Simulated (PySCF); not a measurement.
# C₅H₄F−: NMR shifts and electronic excitations in gas and solvents, part 2 of 2

PySCF 2.14.0. Atoms count from 0. The steps go on from the part before.

### Step 5. Ultraviolet spectrum: B3LYP/def2-SVPD

Job settings and geometry (Å):

```
{"job": {"kind": "uv", "xc": "B3LYP", "basis": "def2-SVPD", "dynamic": true, "nstates": 6, "ntriplets": 0}, "charge": -1, "multiplicity": 1}
F      2.250648    -0.754066     0.483146
C      0.944767    -0.360740     0.385150
C     -0.139152    -1.235337     0.233683
C     -1.299799    -0.419544     0.172162
C     -0.904447     0.925925     0.286579
C      0.508610     0.970307     0.421209
H     -0.081941    -2.324657     0.175897
H     -2.326111    -0.781265     0.054793
H     -1.569649     1.795044     0.274395
H      1.143072     1.852697     0.531628
```

Level: TDDFT B3LYP/def2-SVPD, vertical, gas phase, core orbitals frozen in the response.

Log:

```text
coarse grid: 9000 points
cycle   1  E = -292.4030948093  dE =  8.625e-01  |g| = 6.484e-01  |ddm| = 6.639e+00
cycle   2  E = -292.2972661225  dE =  1.058e-01  |g| = 9.259e-01  |ddm| = 2.386e+00
cycle   3  E = -292.5178487702  dE = -2.206e-01  |g| = 7.950e-02  |ddm| = 1.369e+00
cycle   4  E = -292.5186484958  dE = -7.997e-04  |g| = 5.466e-02  |ddm| = 2.482e-01
cycle   5  E = -292.5193743465  dE = -7.259e-04  |g| = 5.692e-03  |ddm| = 1.151e-01
cycle   6  E = -292.5193796632  dE = -5.317e-06  |g| = 3.375e-03  |ddm| = 1.943e-02
cycle   7  E = -292.5193822475  dE = -2.584e-06  |g| = 2.646e-04  |ddm| = 5.273e-03
final grid: 89136 points
cycle   8  E = -292.5705127307  dE = -2.795e-05  |g| = 5.167e-03  |ddm| = 1.662e-01
cycle   9  E = -292.5705041759  dE =  8.555e-06  |g| = 8.280e-03  |ddm| = 1.719e-02
cycle  10  E = -292.5705189179  dE = -1.474e-05  |g| = 5.226e-04  |ddm| = 9.789e-03
cycle  11  E = -292.5705189710  dE = -5.316e-08  |g| = 1.693e-04  |ddm| = 8.894e-04
cycle  12  E = -292.5705189767  dE = -5.705e-09  |g| = 4.937e-05  |ddm| = 4.139e-04
cycle  13  E = -292.5705189772  dE = -4.527e-10  |g| = 2.637e-05  |ddm| = 1.427e-04
converged SCF energy = -292.5705189772

Static polarisability (au): isotropic 68.901, principal 49.513 76.991 80.199

Singlet excitations
state   eV       nm        f      main configurations
  1   3.9953    310.3   0.01417   H->L 0.95
  2   4.1566    298.3   0.00306   H->L+1 0.95
  3   4.2708    290.3   0.00000   H-1->L 0.87, H-1->L+1 0.10
  4   4.3570    284.6   0.00000   H->L+2 0.85, H-1->L+1 0.15
  5   4.4223    280.4   0.00000   H-1->L+1 0.75, H->L+2 0.12, H-1->L 0.12
  6   4.5874    270.3   0.03736   H-1->L+2 0.99
```

Run time: 30 s. Hardware: 1 thread, shared host.

The orbitals next to the gap, with their largest atomic shares:

| orbital | eV | atoms |
| --- | --- | --- |
| HOMO−3 | -4.01 | F0 22 %, C1 16 %, C2 15 % |
| HOMO−2 | -3.97 | C4 18 %, C3 18 %, C2 16 % |
| HOMO−1 | -0.08 | C5 26 %, C2 26 %, C3 15 % |
| HOMO | 0.18 | C1 23 %, C4 22 %, C3 22 % |
| LUMO | 5.07 | H7 16 %, H8 16 %, C3 16 % |
| LUMO+1 | 5.22 | F0 20 %, C1 16 %, C5 15 % |
| LUMO+2 | 5.39 | C2 14 %, C5 14 %, H9 13 % |

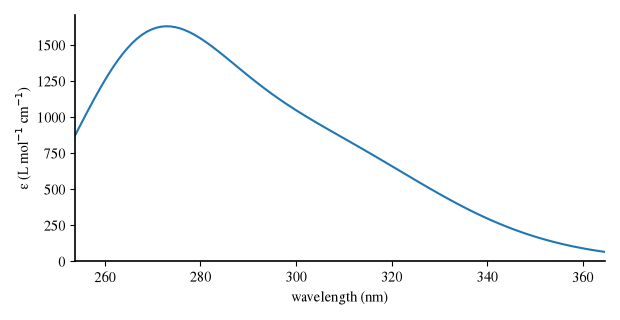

Absorption spectrum: each of the 6 states is a Gaussian band of 0.4 eV half-width at 1/e. Beyond the last state computed it falls off for lack of states.

Further results of this job:

| property | computed |
| --- | --- |
| polarisability (Å³) | 10.21 |
| HOMO–LUMO gap (eV) | 4.89 |
| −ε(HOMO) (eV) | -0.18 |
| C6 with itself (au) | 1670 |

### Step 6. Ultraviolet spectrum: B3LYP/def2-SVPD in benzene

The job, as its differences from that of step 5:

```diff
@@ -1,2 +1,2 @@
-{"job": {"kind": "uv", "xc": "B3LYP", "basis": "def2-SVPD", "dynamic": true, "nstates": 6, "ntriplets": 0}, "charge": -1, "multiplicity": 1}
+{"job": {"kind": "uv", "xc": "B3LYP", "basis": "def2-SVPD", "solvent": "benzene", "nstates": 6, "ntriplets": 0}, "charge": -1, "multiplicity": 1}
 F      2.250648    -0.754066     0.483146
```

With the program's defaults for keys left out, this is: TDDFT B3LYP/def2-SVPD, vertical, IEF-PCM benzene (non-equilibrium linear response), core orbitals frozen in the response.

Log:

```text
coarse grid: 9000 points
cycle   1  E = -292.4585129011  dE =  8.072e-01  |g| = 6.377e-01  |ddm| = 6.657e+00
cycle   2  E = -292.3742302935  dE =  8.428e-02  |g| = 8.738e-01  |ddm| = 2.221e+00
cycle   3  E = -292.5673795428  dE = -1.931e-01  |g| = 7.049e-02  |ddm| = 1.242e+00
cycle   4  E = -292.5680496198  dE = -6.701e-04  |g| = 4.863e-02  |ddm| = 2.222e-01
cycle   5  E = -292.5686439345  dE = -5.943e-04  |g| = 3.990e-03  |ddm| = 9.907e-02
cycle   6  E = -292.5686473196  dE = -3.385e-06  |g| = 1.192e-03  |ddm| = 1.348e-02
final grid: 89136 points
cycle   7  E = -292.6197538457  dE = -2.557e-05  |g| = 6.923e-03  |ddm| = 1.644e-01
cycle   8  E = -292.6197394390  dE =  1.441e-05  |g| = 1.107e-02  |ddm| = 2.147e-02
cycle   9  E = -292.6197642909  dE = -2.485e-05  |g| = 6.321e-04  |ddm| = 1.224e-02
cycle  10  E = -292.6197643752  dE = -8.429e-08  |g| = 1.317e-04  |ddm| = 8.633e-04
cycle  11  E = -292.6197643788  dE = -3.523e-09  |g| = 3.305e-05  |ddm| = 3.150e-04
cycle  12  E = -292.6197643789  dE = -1.759e-10  |g| = 2.121e-05  |ddm| = 1.072e-04
converged SCF energy = -292.6197643789

Static polarisability (au): isotropic 78.910, principal 55.936 87.995 92.800

Singlet excitations
state   eV       nm        f      main configurations
  1   4.4526    278.5   0.02235   H->L 0.56, H->L+1 0.43
  2   4.4653    277.7   0.00265   H->L+1 0.56, H->L 0.43
  3   4.7043    263.6   0.00000   H-1->L+1 0.94
  4   4.7367    261.8   0.00000   H-1->L 0.92
  5   4.8966    253.2   0.00000   H->L+2 0.97
  6   5.0927    243.5   0.05512   H-1->L+2 0.99
```

It took 24 s on 1 thread, shared host.

Key values: HOMO -2.43 eV, LUMO 2.92 eV; lowest singlet 4.45 eV.

### Step 7. Excited states and response: B3LYP/def2-SVPD in dimethylsulfoxide

The job, as its differences from that of step 6:

```diff
@@ -1,2 +1,2 @@
-{"job": {"kind": "uv", "xc": "B3LYP", "basis": "def2-SVPD", "solvent": "benzene", "nstates": 6, "ntriplets": 0}, "charge": -1, "multiplicity": 1}
+{"job": {"kind": "uv", "xc": "B3LYP", "basis": "def2-SVPD", "solvent": "dimethylsulfoxide", "nstates": 6, "ntriplets": 0}, "charge": -1, "multiplicity": 1}
 F      2.250648    -0.754066     0.483146
```

Method: TDDFT B3LYP/def2-SVPD, vertical, IEF-PCM dimethylsulfoxide (non-equilibrium linear response), core orbitals frozen in the response.

Log:

```text
coarse grid: 9000 points
cycle   1  E = -292.5033245609  dE =  7.625e-01  |g| = 6.268e-01  |ddm| = 6.676e+00
cycle   2  E = -292.4369079876  dE =  6.642e-02  |g| = 8.270e-01  |ddm| = 2.227e+00
cycle   3  E = -292.6067224289  dE = -1.698e-01  |g| = 6.326e-02  |ddm| = 1.177e+00
cycle   4  E = -292.6073055080  dE = -5.831e-04  |g| = 4.257e-02  |ddm| = 1.955e-01
cycle   5  E = -292.6077760763  dE = -4.706e-04  |g| = 3.609e-03  |ddm| = 8.732e-02
cycle   6  E = -292.6077789977  dE = -2.921e-06  |g| = 6.395e-04  |ddm| = 1.183e-02
final grid: 89136 points
cycle   7  E = -292.6588598945  dE = -2.806e-05  |g| = 5.393e-03  |ddm| = 1.636e-01
cycle   8  E = -292.6588518017  dE =  8.093e-06  |g| = 8.469e-03  |ddm| = 1.626e-02
cycle   9  E = -292.6588663440  dE = -1.454e-05  |g| = 5.481e-04  |ddm| = 8.930e-03
cycle  10  E = -292.6588664048  dE = -6.076e-08  |g| = 1.257e-04  |ddm| = 7.644e-04
cycle  11  E = -292.6588664083  dE = -3.497e-09  |g| = 1.575e-05  |ddm| = 3.068e-04
cycle  12  E = -292.6588664083  dE = -3.013e-11  |g| = 1.183e-05  |ddm| = 7.245e-05
converged SCF energy = -292.6588664083

Static polarisability (au): isotropic 95.396, principal 70.109 103.838 112.240

Singlet excitations
state   eV       nm        f      main configurations
  1   4.6447    266.9   0.00237   H->L 0.96
  2   4.8539    255.4   0.02645   H->L+1 0.96
  3   4.8881    253.6   0.00000   H-1->L 0.95
  4   5.1237    242.0   0.00000   H-1->L+1 0.94
  5   5.3520    231.7   0.00000   H->L+2 0.99
  6   5.5452    223.6   0.06770   H-1->L+2 0.99
```

Wall time 26 s (1 thread, shared host).

Key values: HOMO -4.45 eV, LUMO 1.15 eV; lowest singlet 4.64 eV.

### Step 8. Run by run: NMR shifts

Shifts (ppm), means over like atoms, with basis size and wall time:

| run | C1 | C3 | C2 | H7 | H6 | F0 | functions | time |
| --- | --- | --- | --- | --- | --- | --- | --- | --- |
| PBE0/pcSseg-1 in benzene | 158.3 | 96.3 | 85.5 | 5.07 | 5.06 | -179.9 | 122 | 19 s |
| PBE0/pcSseg-1 in dimethylsulfoxide | 158.5 | 97.7 | 86.7 | 5.32 | 5.30 | -177.5 | 122 | 14 s |

The continuum's effect on the ground state:

| solvent | ε | polarisation energy (Eh) |
| --- | --- | --- |
| benzene | 2.27 | -0.0514 |
| dimethylsulfoxide | 46.83 | -0.0936 |

### Step 9. Comparing the runs: electronic excitations

Excitations and ground-state properties, with basis size and wall time:

| run | lowest singlet (eV) | brightest (eV) | f | gap (eV) | α (Å³) | functions | time |
| --- | --- | --- | --- | --- | --- | --- | --- |
| B3LYP/def2-SVPD | 4.00 | 4.59 | 0.037 | 4.89 | 10.21 | 155 | 30 s |
| B3LYP/def2-SVPD in benzene | 4.45 | 5.09 | 0.055 | 5.35 | 11.69 | 155 | 24 s |
| B3LYP/def2-SVPD in dimethylsulfoxide | 4.64 | 5.55 | 0.068 | 5.60 | 14.14 | 155 | 26 s |

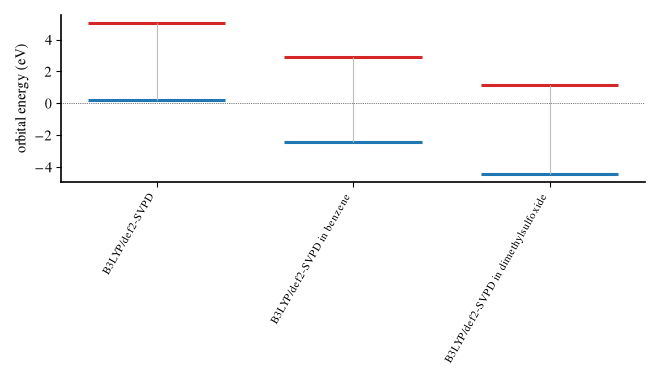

HOMO (blue) and LUMO (red) run by run.

The continuum's effect on the ground state:

| solvent | ε | polarisation energy (Eh) |
| --- | --- | --- |
| benzene | 2.27 | -0.0496 |
| dimethylsulfoxide | 46.83 | -0.0901 |

### Step 10. Summary of results

What follows sums up all 2 parts.

| quantity | value |
| --- | --- |
| point group | C2v |
| rotational constants (main isotopes) | 8.86, 3.42, 2.47 GHz |
| ¹³C shifts against TMS (PBE0/pcSseg-1, benzene, means over atoms taken as alike) | 158.3, 96.3, 85.5 ppm |
| ¹H shifts against TMS (PBE0/pcSseg-1, benzene, means over atoms taken as alike) | 5.07, 5.06 ppm |
| ¹⁹F shifts against CFCl3 (PBE0/pcSseg-1, benzene) | -179.9 ppm |
| lowest singlet (B3LYP/def2-SVPD) | 4.00 eV (310 nm), f = 0.014 |
| brightest single state of those computed | state 6, 4.59 eV, f = 0.037 |
| range of the shift of F0 | -179.9 to -177.5 ppm |
| range of the lowest singlet | 4.00 to 4.64 eV |

**Reading.** Over 5 steps the energy fell by 0.066 eV; of the close pairs, F0–C1 changed most, 1.398 to 1.367 Å. At PBE0/pcSseg-1: Shielding is most anisotropic at C3, C4 (span 151 ppm, paramagnetic term -164 ppm). NICS(1)zz of -31 ppm above the planar ring from C1 marks a diatropic (aromatic) ring current. The first singlet state (HOMO→LUMO 0.95) lies at 4.00 eV and is weak; of the 6 states computed, the strongest absorption comes from state 6 at 4.59 eV (the last computed, so partners may be missing). The lowest singlet lies above −ε(HOMO); no detachment energy was computed, so the anion's states may not be bound. Across the 2 runs the shift of F0 moves most, between -179.9 (PBE0/pcSseg-1 in benzene) and -177.5 ppm (PBE0/pcSseg-1 in dimethylsulfoxide). Most of that comes from the computed reference, not from the atom's own shielding. The continuum holds electrostatics alone: no hydrogen bonds to the solvent, and the gas-phase geometry is kept. The lowest singlet runs from 4.00 eV (B3LYP/def2-SVPD) to 4.64 eV (B3LYP/def2-SVPD in dimethylsulfoxide), while the orbital gap spans 4.89 to 5.60 eV. The lowest state need not be the same one in every run. At B3LYP/def2-SVPD the HOMO lies above zero (+0.18 eV), as often for anions in the gas phase: self-interaction error lifts it, or the electron is held by the finite basis alone; counter-ions and solvent are missing.
